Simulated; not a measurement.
**Geometry relaxation, with input and output: ZnH3OF**

ZnH3OF, computed with RKS B3LYP-D4/def2-SVP.

The input holds or restrains some coordinates. It belongs to a series of runs on one base structure; here: pulled along the bonds that form and break, towards end A. Figures and captions count atoms from 1; the log counts them from 0 in places.

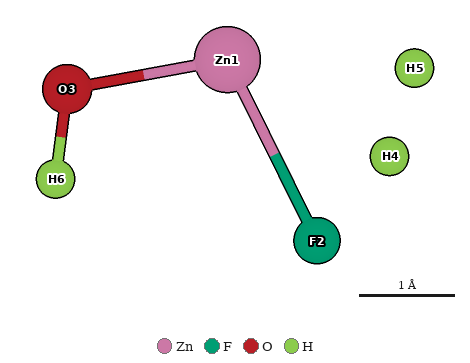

*The input geometry (ball-and-stick view, seen on its broad side; atoms are numbered from 1 in the order of the input). Sticks mark near contacts.*

Input file:
```yaml
crystal:
  periodic: [false, false, false]
  atoms:
    - { symbol: Zn, position_ang: [0.0703, 0.6984, 0.3818] }
    - { symbol: F, position_ang: [-0.3549, -0.7741, -1.0934] }
    - { symbol: O, position_ang: [-0.3432, -0.0122, 1.8974] }
    - { symbol: H, position_ang: [0.4211, 0.0639, -1.483] }
    - { symbol: H, position_ang: [0.9718, 0.8762, -1.4112] }
    - { symbol: H, position_ang: [-0.765, -0.8522, 1.7084] }
basis:
  gaussian: { orbitals: def2-SVP }
hamiltonian:
  xc: b3lyp
  dispersion: d4
relax:
  f_tol: 0.15
  max_steps: 25
  restrain:
    - { distance: [0, 4], at: 2.83, k: 30.0 }
    - { distance: [3, 1], at: 2.18, k: 30.0 }
    - { distance: [0, 1], at: 1.79, k: 30.0 }
    - { distance: [3, 4], at: 0.62, k: 30.0 }
```

Run on 2 threads of AMD EPYC (Zen 3), 16 GiB of memory available, shared host.

Launched with:
```bash
dft run input.yaml --threads 2 --pin off --max-ram 3072MiB --backend cpu --events-out ev --progress --plain --runs-dir out
```

The program's output:
```
The last accepted step is kept in [file] (removed where the run ends without a failure and the disk answers)
Engine: dft, x86_64-unknown-linux-gnu
Functional definition: B3LYP
  parameter a0 = 0.2
  parameter ax = 0.72
  parameter ac = 0.81
  exchange = (1 - a0 - ax)*slater_x + ax*b88_x + a0*exact_x
  correlation = (1 - ac)*vwn_rpa_c + ac*lyp_c
765 factors; integrals over basis functions are off by at most 2.3e-4 eV
mean field evaluation 1: about -53212.9730 eV, gradient 7.2e1 eV
mean field evaluation 2: about -53140.0164 eV, gradient 1.8e2 eV
mean field evaluation 4: about -53221.1583 eV, gradient 2.0e1 eV
mean field evaluation 8: about -53221.8471 eV, gradient 3.0e-1 eV
mean field evaluation 16: about -53221.8473 eV, gradient 6.9e-5 eV
mean field -53221.84734541 eV, -1955.8668148800 hartree, gradient 6.9e-5 eV, S^2 0.000000; 0 other end points of the search recorded, 0 dependent functions left out
the calculation of the forces begins
reference -53221.84757349 eV, -1955.8668232619 hartree; 25, 25 occupied and 49, 49 virtual orbitals, 765 factors
relax step   1: F+E_penalty+E_count = -53221.96738463 eV  Δ(F+E_penalty+E_count) = +0.000e0 eV  max|allowed force component| = 3.177e0 eV/Å  E_restraint = 27.87218345 eV  max|allowed force component, restraints' pulls added| = 2.849e1 eV/Å  Δτ_max = 0.0000 Å  (26 SCF iters, accepted)
  distance Zn 0 - H 4 = 2.0147 Å
  distance H 3 - F 1 = 1.2067 Å
  distance Zn 0 - F 1 = 2.1273 Å
  distance H 3 - H 4 = 0.9840 Å
these checks for a lower state are left out or cut short: starts, cluster_reference, orbital_swaps, neighbouring_geometries, increment
765 factors; integrals over basis functions are off by at most 2.8e-4 eV
mean field -53221.56217941 eV, -1955.8563352228 hartree, gradient 1.3e-5 eV, S^2 0.000000; 0 other end points of the search recorded, 0 dependent functions left out
[... from here on the field's lines of each further geometry are left out, up to the last ...]
relax step   2: F+E_penalty+E_count = -53221.66898329 eV  Δ(F+E_penalty+E_count) = +2.984e-1 eV  max|allowed force component| = 4.868e0 eV/Å  E_restraint = 12.51739059 eV  max|allowed force component, restraints' pulls added| = 1.802e1 eV/Å  Δτ_max = 0.1998 Å  (36 SCF iters, accepted)
relax step   3: F+E_penalty+E_count = -53221.74745448 eV  Δ(F+E_penalty+E_count) = -7.847e-2 eV  max|allowed force component| = 5.092e0 eV/Å  E_restraint = 3.82879050 eV  max|allowed force component, restraints' pulls added| = 8.627e0 eV/Å  Δτ_max = 0.1946 Å  (36 SCF iters, accepted)
relax step   4: F+E_penalty+E_count = -53222.06815732 eV  Δ(F+E_penalty+E_count) = -3.207e-1 eV  max|allowed force component| = 3.257e0 eV/Å  E_restraint = 0.16968885 eV  max|allowed force component, restraints' pulls added| = 2.730e0 eV/Å  Δτ_max = 0.1942 Å  (32 SCF iters, accepted)
relax step   5: F+E_penalty+E_count = -53222.45620419 eV  Δ(F+E_penalty+E_count) = -3.880e-1 eV  max|allowed force component| = 2.129e0 eV/Å  E_restraint = 0.13701355 eV  max|allowed force component, restraints' pulls added| = 8.950e-1 eV/Å  Δτ_max = 0.2000 Å  (30 SCF iters, accepted)
relax step   6: F+E_penalty+E_count = -53222.79329257 eV  Δ(F+E_penalty+E_count) = -3.371e-1 eV  max|allowed force component| = 1.492e0 eV/Å  E_restraint = 0.15877483 eV  max|allowed force component, restraints' pulls added| = 1.408e0 eV/Å  Δτ_max = 0.1994 Å  (28 SCF iters, accepted)
relax step   7: F+E_penalty+E_count = -53223.02484541 eV  Δ(F+E_penalty+E_count) = -2.316e-1 eV  max|allowed force component| = 1.851e0 eV/Å  E_restraint = 0.12809145 eV  max|allowed force component, restraints' pulls added| = 9.587e-1 eV/Å  Δτ_max = 0.2000 Å  (29 SCF iters, accepted)
relax step   8: F+E_penalty+E_count = -53223.23838041 eV  Δ(F+E_penalty+E_count) = -2.135e-1 eV  max|allowed force component| = 1.880e0 eV/Å  E_restraint = 0.11345447 eV  max|allowed force component, restraints' pulls added| = 7.365e-1 eV/Å  Δτ_max = 0.2000 Å  (28 SCF iters, accepted)
relax step   9: F+E_penalty+E_count = -53223.36856136 eV  Δ(F+E_penalty+E_count) = -1.302e-1 eV  max|allowed force component| = 1.938e0 eV/Å  E_restraint = 0.10367458 eV  max|allowed force component, restraints' pulls added| = 2.493e-1 eV/Å  Δτ_max = 0.2000 Å  (28 SCF iters, accepted)
the calculation of the forces begins
reference -53223.29898915 eV, -1955.9201618035 hartree; 25, 25 occupied and 49, 49 virtual orbitals, 765 factors
relax step  10: F+E_penalty+E_count = -53223.39551599 eV  Δ(F+E_penalty+E_count) = -2.695e-2 eV  max|allowed force component| = 1.952e0 eV/Å  E_restraint = 0.11012141 eV  max|allowed force component, restraints' pulls added| = 1.078e-1 eV/Å  Δτ_max = 0.1096 Å  (30 SCF iters, accepted)
  distance Zn 0 - H 4 = 2.8313 Å
  distance H 3 - F 1 = 2.1821 Å
  distance Zn 0 - F 1 = 1.7738 Å
  distance H 3 - H 4 = 0.7041 Å
765 factors; integrals over basis functions are off by at most 5.4e-4 eV
mean field evaluation 96: about -53223.2988 eV, gradient 8.9e-5 eV
```

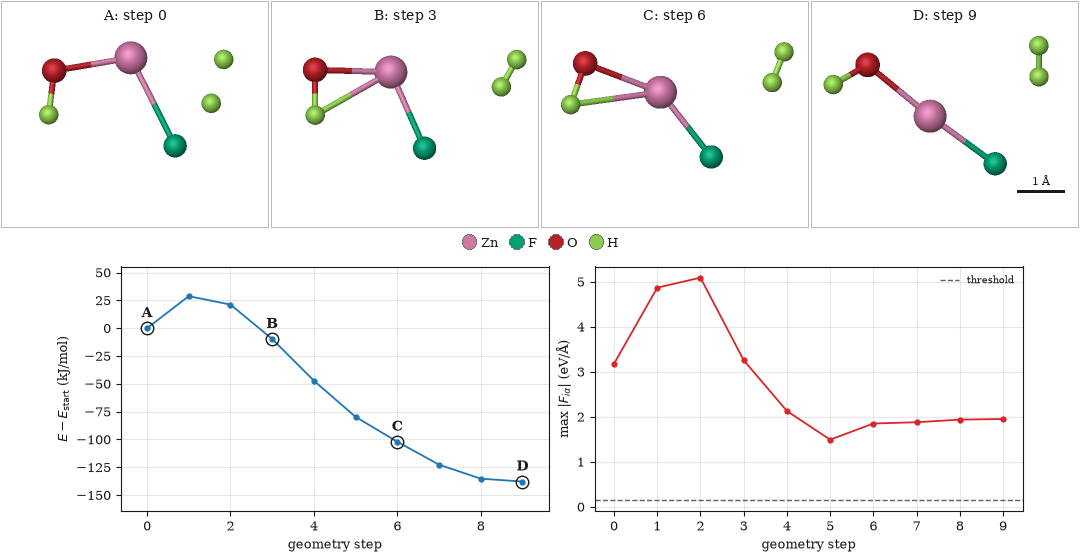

*Frames of the restrained relaxation (ball-and-stick view, seen on its broad side) above the curves, on which the letters mark them (the first geometry is step 0 here and step 1 in the log).*

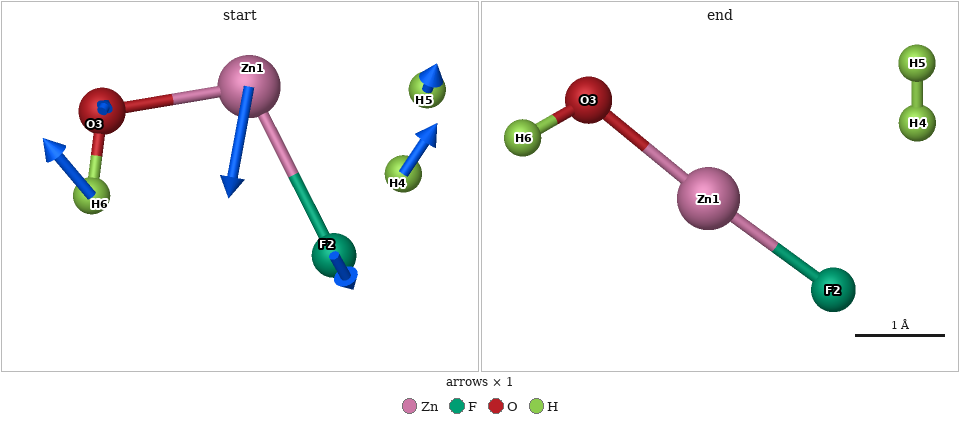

*Before (left) and after (right) the restrained relaxation, at one scale (ball-and-stick view, seen on its broad side). The blue arrows give the displacements, at true length.*

Zn1 moves most after the best rigid fit: 1.28 Å. By element the largest moves are Zn 1.28 Å, H 0.89 Å, F 0.63 Å, O 0.19 Å. Among the contacts that change: Zn1–F2 2.127 → 1.774 Å, H4–H5 0.984 → 0.704 Å, Zn1–O3 1.724 → 1.768 Å, O3–H6 0.959 → 0.968 Å. New bonds form: H4–H5 (0.98 → 0.70 Å). Among the angles that change: F2–Zn1–O3 106.0° → 176.2°, Zn1–O3–H6 107.1° → 112.7°. The energy falls by 137.8 kJ/mol in 9 geometry steps. Largest force component: 3.2 eV/Å at the start, 2 eV/Å at the end. (Atoms are counted from 1 in the order of the input.)

```
mean field -53223.29875299 eV, -1955.9201531248 hartree, gradient 7.2e-6 eV, S^2 0.000000; 1 other end points of the search recorded, 0 dependent functions left out
the calculation of the forces begins
reference -53223.29898915 eV, -1955.9201618035 hartree; 25, 25 occupied and 49, 49 virtual orbitals, 765 factors
Total energy: -53223.39575215 eV, -1955.9237177783 hartree
Atom 0 at    -0.618736    -0.314026     0.201449 Å, force    -0.128296    -0.103033    -0.552940 eV/Å
Atom 1 at    -0.995820    -0.644452    -1.499973 Å, force     0.049168     0.056435     0.506448 eV/Å
Atom 2 at    -0.222525     0.126060     1.867540 Å, force    -0.004352    -0.063207     0.069770 eV/Å
Atom 3 at     0.835361     0.531280    -1.660667 Å, force    -1.879329    -1.274759    -0.940365 eV/Å
Atom 4 at     1.376388     0.898848    -1.400034 Å, force     1.951698     1.324489     0.922494 eV/Å
Atom 5 at    -0.374569    -0.597710     2.491683 Å, force     0.011111     0.060075    -0.005407 eV/Å
Dipole moment:    -0.038083    -0.240840     0.348958 e Å
```

Trajectory as extended XYZ (Å, eV, eV/Å), 10 frames, from step=1 to step=10:
```
6
Properties=species:S:1:pos:R:3:forces:R:3 step=1 energy=-53221.96739
Zn    0.0703    0.6984    0.3818    0.7753  -0.4322  -3.1773
F    -0.3549   -0.7741   -1.0934    0.4359   0.7619  -0.0954
O    -0.3432   -0.0122    1.8974   -0.1507   0.2070   1.9943
H     0.4211    0.0639   -1.4830   -0.7952  -0.8049   0.4744
H     0.9718    0.8762   -1.4112   -0.0233   0.7236   0.9336
H    -0.7650   -0.8522    1.7084   -0.2420  -0.4554  -0.1295
6
Properties=species:S:1:pos:R:3:forces:R:3 step=2 energy=-53221.66898
Zn   -0.0250    0.6261    0.4332    0.3603  -0.7745  -4.8679
F    -0.4294   -0.8034   -0.9760    0.0961   1.1711   0.9653
O    -0.3556   -0.0279    1.9463   -0.2992  -0.2162   3.5996
H     0.5433    0.2097   -1.5222   -0.1764  -0.2525   0.0314
H     1.0372    0.8572   -1.5991    0.2972   0.6713   0.3104
H    -0.7704   -0.8618    1.7177   -0.2780  -0.5992  -0.0387
6
Properties=species:S:1:pos:R:3:forces:R:3 step=3 energy=-53221.74745
Zn   -0.1111    0.5482    0.4505    0.1073  -0.6477  -5.0922
F    -0.5230   -0.8411   -0.8429    0.1972   1.3605   0.7640
O    -0.3612   -0.0360    1.9949   -0.3720  -0.5676   4.0880
H     0.6685    0.3271   -1.6139   -1.8488  -2.4022   0.3637
H     1.0995    0.8698   -1.7133    2.0815   2.6919  -0.4034
H    -0.7725   -0.8680    1.7246   -0.1653  -0.4349   0.2800
6
Properties=species:S:1:pos:R:3:forces:R:3 step=4 energy=-53222.06816
Zn   -0.2304    0.4622    0.4532    0.1246   0.0164  -2.2542
F    -0.6109   -0.8423   -0.7251    0.0016   0.3493  -0.6355
O    -0.3754   -0.0525    2.0924   -0.1812  -0.2411   2.1814
H     0.7869    0.3994   -1.7498   -2.5136  -3.1800   0.5910
H     1.2045    0.9213   -1.8521    2.5809   3.2571  -0.6016
H    -0.7745   -0.8881    1.7815   -0.0124  -0.2017   0.7189
6
Properties=species:S:1:pos:R:3:forces:R:3 step=5 energy=-53222.45620
Zn   -0.4198    0.4549    0.4121   -0.1192  -0.6160  -1.0974
F    -0.7335   -0.7652   -0.8630   -0.0396   0.4434  -0.4181
O    -0.3390   -0.0215    2.1098   -0.0947  -0.2617   0.8950
H     0.9589    0.2981   -1.7384   -0.8351  -2.0110   0.2654
H     1.1840    0.9662   -1.8235    0.8928   2.1292  -0.2757
H    -0.6506   -0.9324    1.9029    0.1958   0.3160   0.6308
6
Properties=species:S:1:pos:R:3:forces:R:3 step=6 energy=-53222.79329
Zn   -0.4893    0.3268    0.3409   -0.0795  -0.9727   0.1322
F    -0.8271   -0.7535   -1.0387    0.0047   0.4965  -0.2067
O    -0.2970    0.0348    2.1203   -0.4604  -1.0054  -0.3259
H     0.9458    0.3375   -1.7186   -0.8358  -1.4186   0.0961
H     1.2689    0.9797   -1.7861    0.8744   1.4925  -0.1126
H    -0.6012   -0.9253    2.0821    0.4966   1.4077   0.4168
6
Properties=species:S:1:pos:R:3:forces:R:3 step=7 energy=-53223.02484
Zn   -0.4413    0.1331    0.3270   -0.2703  -0.6544  -0.0264
F    -0.8807   -0.7218   -1.1737    0.1616   0.4582   0.1300
O    -0.2999    0.0827    2.1311   -0.2808  -0.8306  -0.5466
H     0.9262    0.3810   -1.7233   -1.1691  -1.7827  -0.0033
H     1.2895    0.9914   -1.7560    1.2231   1.8507  -0.0350
H    -0.5937   -0.8664    2.1948    0.3356   0.9587   0.4812
6
Properties=species:S:1:pos:R:3:forces:R:3 step=8 energy=-53223.23838
Zn   -0.4813   -0.0581    0.2842   -0.2767  -0.4297  -0.1958
F    -0.9315   -0.6932   -1.3197    0.2047   0.3553   0.4417
O    -0.2546    0.1148    2.0638   -0.2622  -0.7254  -0.3926
H     0.8957    0.4329   -1.7309   -1.5151  -1.8162  -0.3669
H     1.3266    0.9850   -1.6445    1.5712   1.8795   0.3361
H    -0.5548   -0.7814    2.3471    0.2781   0.7365   0.1774
6
Properties=species:S:1:pos:R:3:forces:R:3 step=9 energy=-53223.36856
Zn   -0.5624   -0.2249    0.2313   -0.1749  -0.2144  -0.2368
F    -0.9679   -0.6561   -1.4428    0.1106   0.1613   0.4823
O    -0.2428    0.1207    1.9542   -0.0777  -0.2493  -0.1874
H     0.8593    0.5013   -1.7258   -1.8681  -1.5554  -0.8612
H     1.3631    0.9318   -1.4946    1.9377   1.6134   0.8519
H    -0.4491   -0.6729    2.4777    0.0723   0.2444  -0.0488
6
Properties=species:S:1:pos:R:3:forces:R:3 step=10 energy=-53223.39552
Zn   -0.6187   -0.3140    0.2014   -0.1283  -0.1030  -0.5529
F    -0.9958   -0.6445   -1.5000    0.0492   0.0564   0.5064
O    -0.2225    0.1261    1.8675   -0.0044  -0.0632   0.0698
H     0.8354    0.5313   -1.6607   -1.8793  -1.2748  -0.9404
H     1.3764    0.8988   -1.4000    1.9517   1.3245   0.9225
H    -0.3746   -0.5977    2.4917    0.0111   0.0601  -0.0054
```

Summary:

```csv
quantity,value
outcome,converged under the restraints of the input
total energy,−53223.3958 eV
mean-field energy,−53223.2990 eV
"largest force (length of the vector) at the end, held atoms and coordinates included",2.533 eV/Å
wall time,13 s (CPU time 24 s)
peak memory,0.17 GiB
```
